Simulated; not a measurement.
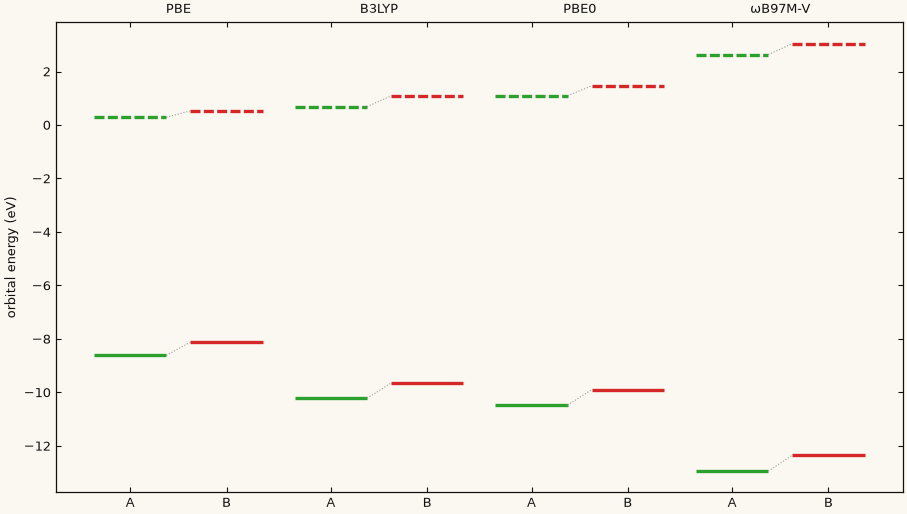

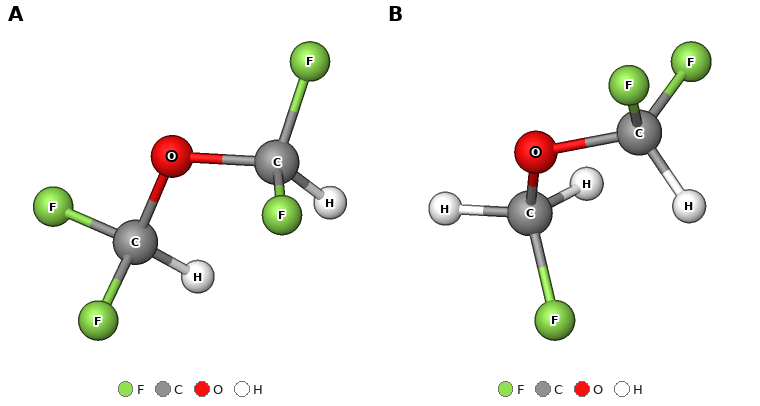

One change: A, C₂H₂F₄O (SMILES FC(F)OC(F)F), becomes B, C₂H₃F₃O (SMILES FCOC(F)F). F on C is replaced by H. HOMO (solid) and LUMO (dashed) computed in def2-TZVPP at PBE0-D4/def2-TZVP geometries, both minima by their frequencies, gas phase. Empty levels above zero depend strongly on the basis.

Q: What does the change do to HOMO and LUMO?

A: PBE: the HOMO rises by 0.50 eV, the LUMO rises by 0.24 eV, and the separation goes from 8.90 to 8.65 eV. B3LYP: the HOMO rises by 0.57 eV, the LUMO rises by 0.39 eV, and the separation goes from 10.91 to 10.74 eV. PBE0: the HOMO rises by 0.58 eV, the LUMO rises by 0.38 eV, and the separation goes from 11.57 to 11.36 eV. ωB97M-V: the HOMO rises by 0.59 eV, the LUMO rises by 0.41 eV, and the separation goes from 15.58 to 15.39 eV.

Q: Do the functionals agree on the effect?

A: They agree on the direction for both levels; the HOMO shift lies between 0.50 and 0.59 eV and the LUMO shift between 0.24 and 0.41 eV, while the separations themselves differ by up to 6.7 eV between functionals.

Note: one conformer of each flexible molecule.
